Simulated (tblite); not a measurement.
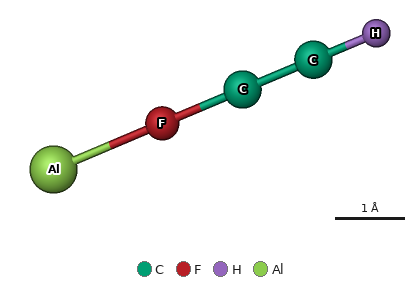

**Figure 1.** The input geometry (ball-and-stick view, seen at an oblique angle). Sticks mark near contacts. Bond lengths as drawn: Al–F 1.83 Å, C–C 1.19 Å, C–F 1.35 Å and C–H 1.06 Å.

## C$_{2}$HAlF (charge +1): frequency calculation

C$_{2}$HAlF, charge +1, computed with GFN2-xTB harmonic vibrations, gas phase (tblite 0.8.0).

Input file:
```
{"job": {"kind": "ir", "xc": "GFN2-xTB", "basis": "xTB"}, "charge": 1, "multiplicity": 1}
C     -0.638210     0.040938    -0.064138
C      0.510221    -0.017480    -0.372182
F      1.812518    -0.083899    -0.718929
H     -1.658110     0.090276     0.212128
Al     3.579116    -0.169412    -1.190241
```

The first line tells a small driver script what to run in tblite; the rest is the geometry in Å.

Run on 1 CPU thread, shared host.

Launched with:
```bash
OMP_NUM_THREADS=1 python <driver script> task.json out
```

What the program printed:
```
mode    cm-1     km/mol
  1     102.3      2.56
  2     102.4      2.55
  3     316.1      2.13
  4     316.2      2.13
  5     337.4     44.66
  6     683.8     40.59
  7     683.9     40.57
  8     885.0    270.21
  9    2305.7     27.36
 10    3294.1    256.20
ZPE 53.993  H(298)-E 70.368  G(298)-E -13.480 kJ/mol  S 281.23 J/(mol K)
```

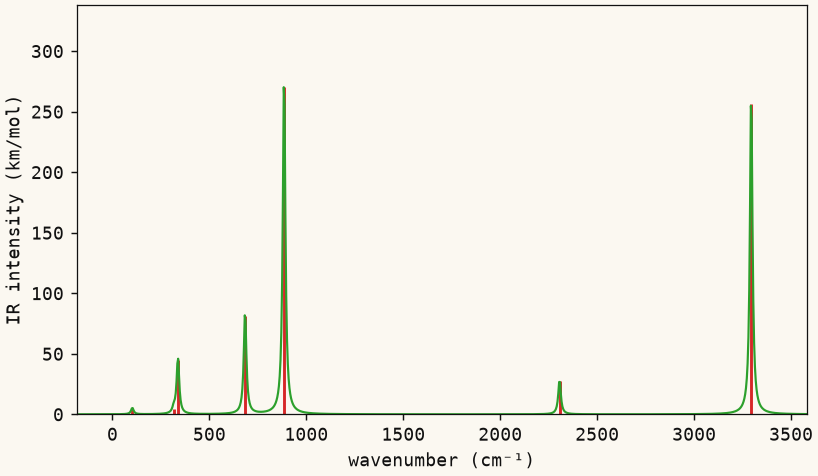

**Figure 2.** Harmonic infrared spectrum, unscaled: sticks (degenerate modes added up, dark ones marked on the axis) with a Lorentzian envelope of 16 cm⁻¹ full width, scaled to the tallest stick. 10 modes from 102 to 3294 cm⁻¹, none imaginary. The strongest line is at 885 cm⁻¹ (270 km/mol). All modes, in cm⁻¹ (km/mol): 102 (2.6), 102 (2.5), 316 (2.1), 316 (2.1), 337 (45), 684 (41), 684 (41), 885 (270), 2306 (27), 3294 (256).

Summary:

```tsv
quantity	value
outcome	converged
total energy	−272.1408 eV
zero-point energy	12.9050 kcal/mol
peak memory	0.37 GiB
```

Timing: the GFN2-xTB harmonic vibrations run behind this (5 atoms in its input) took 0.1 s of wall time on one thread of Arm Neoverse V1. The machine was shared with other jobs.
